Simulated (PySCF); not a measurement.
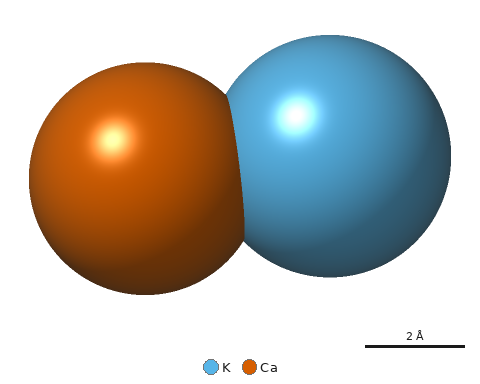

A diatomic species, drawn at its TPSS/STO-3G (UKS) bond length. Charge 0, doublet. Singly occupied orbitals: σ↑. Program: PySCF 2.14.0; non-relativistic.

Give the equilibrium distance, the harmonic wavenumber and the dissociation energy to ground-configuration atoms with BP86/STO-3G (UKS); CCSD/STO-3G (ROHF); HF/STO-3G (ROHF); MP2/STO-3G (ROHF); PBE0/STO-3G (UKS); TPSS/STO-3G (UKS).

The species is CaK.

```json
{"level": "BP86/STO-3G (UKS)", "r_e (Å)": "3.805", "ω_e (cm⁻¹)": "131", "D_e (eV)": "0.48"}
{"level": "CCSD/STO-3G (ROHF)", "r_e (Å)": "3.961", "ω_e (cm⁻¹)": "104", "D_e (eV)": "0.21"}
{"level": "HF/STO-3G (ROHF)", "r_e (Å)": "4.030", "ω_e (cm⁻¹)": "96", "D_e (eV)": "0.18"}
{"level": "MP2/STO-3G (ROHF)", "r_e (Å)": "3.951", "ω_e (cm⁻¹)": "104", "D_e (eV)": "0.22"}
{"level": "PBE0/STO-3G (UKS)", "r_e (Å)": "3.774", "ω_e (cm⁻¹)": "138", "D_e (eV)": "0.50"}
{"level": "TPSS/STO-3G (UKS)", "r_e (Å)": "3.779", "ω_e (cm⁻¹)": "140", "D_e (eV)": "0.56"}
```
